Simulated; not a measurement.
HfO3: single-point calculation

The run: single-point calculation of HfO3 (P2₁/m, 8 atoms in the cell). Method and program: DFT, PBE, plane waves, PAW.

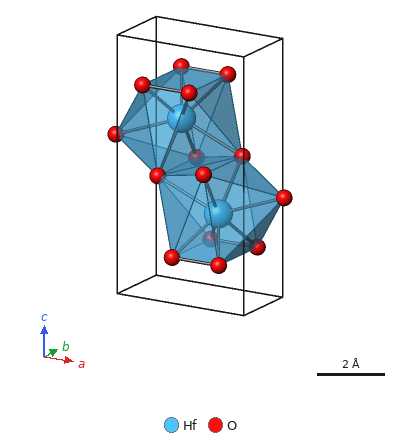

The structure (polyhedral view of the cell of the calculation, seen slightly off an axis; polyhedra are completed across the faces of the cell). An atom can appear more than once, as a periodic image.

Input file
```yaml
crystal:
  lattice:
    - [4.0844452609, 0.0, 0.0490195706]
    - [0.0, 3.2383576773, 0.0]
    - [-0.8697825272, 0.0, 7.8487562416]
  atoms:
    - { symbol: Hf, position: [0.2780131998, 0.75, 0.6478735618] }
    - { symbol: Hf, position: [0.7219868002, 0.25, 0.3521264382] }
    - { symbol: O, position: [0.8773455394, 0.75, 0.2010264749] }
    - { symbol: O, position: [0.1226544606, 0.25, 0.7989735251] }
    - { symbol: O, position: [0.2420917323, 0.25, 0.4579619055] }
    - { symbol: O, position: [0.7579082677, 0.75, 0.5420380945] }
    - { symbol: O, position: [0.4903536051, 0.25, 0.7994497701] }
    - { symbol: O, position: [0.5096463949, 0.75, 0.2005502299] }
basis:
  ecutwfc: 420
kpoints:
  mp_grid: { grid: [6, 8, 4] }
hamiltonian:
  xc: pbe
scf:
  occupations: { method: fixed }
  NELM: 0.3
  max_iter: 100
output:
  forces: true
  eigenvalues: true
  stress: true
```

Hardware: 4 threads of AMD EPYC (Zen 3), 32 GiB of memory available, shared host.

Launched with:
```bash
dft run input.yaml --threads 4 --pin off --max-ram 12288MiB --backend cpu --events-out ev --progress --plain --runs-dir out
```

What the program printed
```
Error: YAML parse error: error: line 23 column 3: unknown field `NELM`, expected one of max_iter, algorithm, n_extra_bands, self_checks, convergence, lower_state_search, omitted_lower_state_checks, lower_solution_reach, mixing, occupations, eigensolver, initial_density, exx
  --> <input>:23:3
   |
21 | scf:
22 |   occupations: { method: fixed }
23 |   NELM: 0.3
   |   ^ unknown field `NELM`, expected one of max_iter, algorithm, n_extra_bands, self_checks, convergence, lower_state_search, omitted_lower_state_checks, lower_solution_reach, mixing, occupations, eigensolver, initial_density, exx
24 |   max_iter: 100
25 | output:
   |
```

Outcome

| quantity | value |
| --- | --- |
| outcome | refused by the program |
| space group (tolerance 0.01 Å) | P2₁/m (11) |

A setting was made wrong on purpose: a keyword of another program (`scf.NELM`). The program refused the input: “YAML parse error: error: line 23 column 3: unknown field `NELM`, expected one of max_iter, algorithm, n_extra_bands, self_checks, convergence, lower_state_search, omitted_lower_state_checks, lower_solution_reach, mixing, occupations, eigensolver, initial_density, exx --> <input>:23:3 | 21 | scf: 22 | occupations: { …”

Cost: the run behind this (8 atoms in its input) lasted 0.04 s of wall time on 4 threads of AMD EPYC 7R43 (Zen 3). The machine was shared, and the program was a development build.
